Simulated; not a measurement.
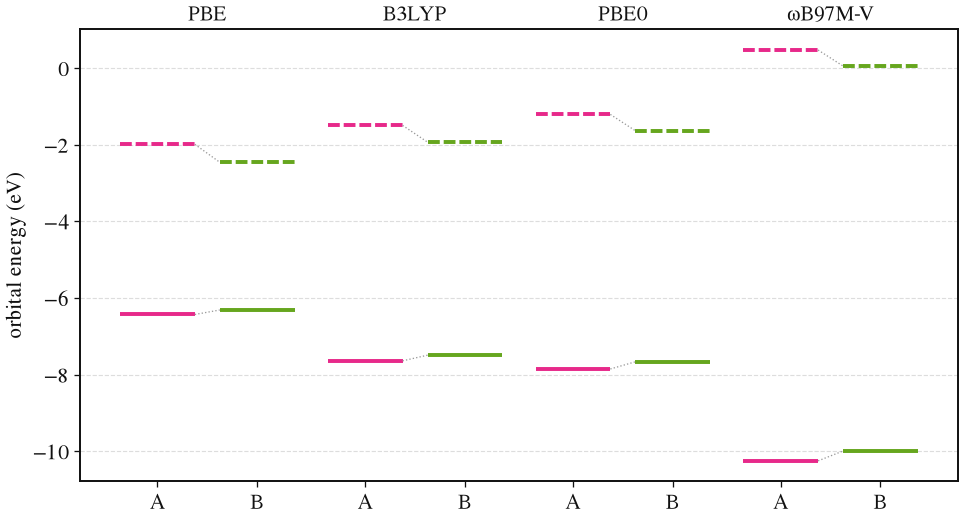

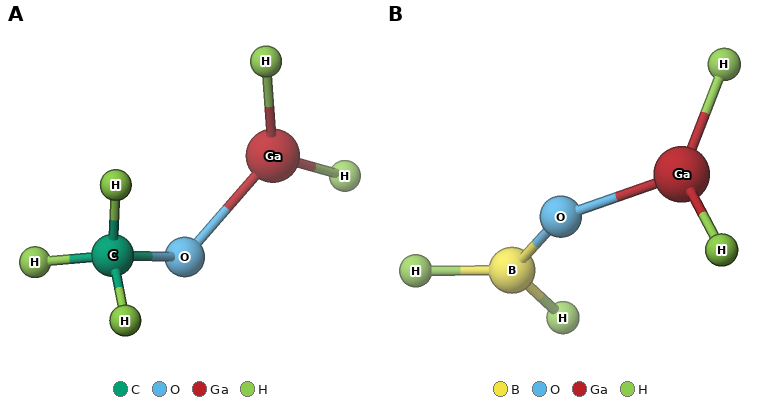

One change: A, CH₅GaO (SMILES C[O][GaH2]), becomes B, GaBH₄O (SMILES B[O][GaH2]). CH₃ on O is replaced by BH₂. HOMO (solid) and LUMO (dashed) computed in def2-TZVPP at PBE0-D4/def2-TZVP geometries, both minima by their frequencies, gas phase. Empty levels above zero depend strongly on the basis.

Q: What does the change do to HOMO and LUMO?

A: PBE: the HOMO rises by 0.12 eV, the LUMO falls by 0.47 eV, and the separation goes from 4.44 to 3.86 eV. B3LYP: the HOMO rises by 0.15 eV, the LUMO falls by 0.44 eV, and the separation goes from 6.14 to 5.56 eV. PBE0: the HOMO rises by 0.19 eV, the LUMO falls by 0.42 eV, and the separation goes from 6.64 to 6.03 eV. ωB97M-V: the HOMO rises by 0.26 eV, the LUMO falls by 0.42 eV, and the separation goes from 10.72 to 10.05 eV.

Q: Do the functionals agree on the effect?

A: They agree on the direction for both levels; the HOMO shift lies between 0.12 and 0.26 eV and the LUMO shift between −0.47 and −0.42 eV, while the separations themselves differ by up to 6.3 eV between functionals.
